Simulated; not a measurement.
# Emission and its phonon sideband, S = 36.6

A model of a colour centre with displaced harmonic modes; the modes are chosen for illustration and stand for no material. The left panel shows six vibrations and how strongly an electronic transition excites each, the right one the spectrum that follows at 4 K. The transition without any vibration lies at 2.791 eV (dashed).

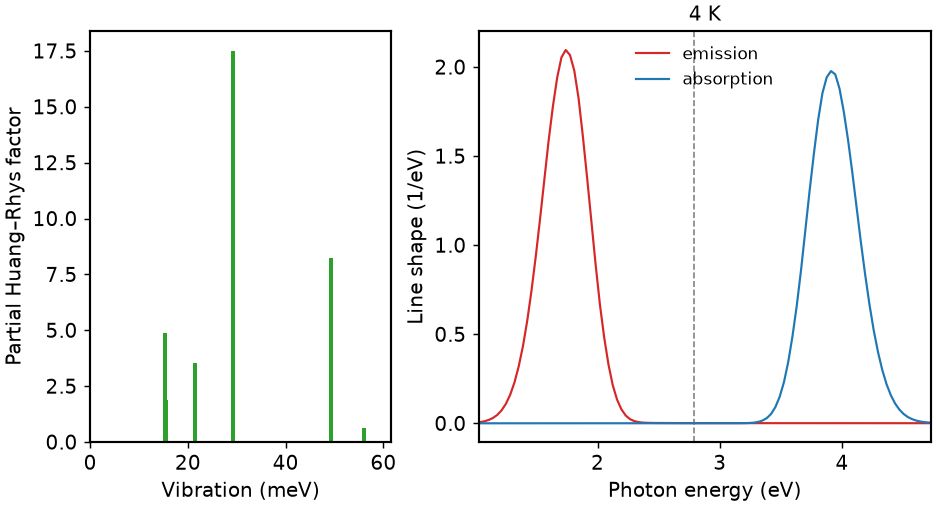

The Huang–Rhys factors add up to 36.65, the mean number of quanta that the transition leaves behind at low temperature. The mode at 29.3 meV carries the largest part of the relaxation energy, which is 1.13 eV in all. At absolute zero the zero-phonon line has a share exp(−36.65) = 1.2 × 10⁻¹⁶ of the line shape, before the factor of the photon energy that emission and absorption add, so the spectrum is all sideband. Emission peaks at 1.740 eV and absorption at 3.910 eV, on either side of the zero-phonon line.

Unless a measurement is named, the values are calculated.

Run time: 6.5 s on 1 thread of Arm Neoverse N1, shared host (sum-sidebands (post-processing)).
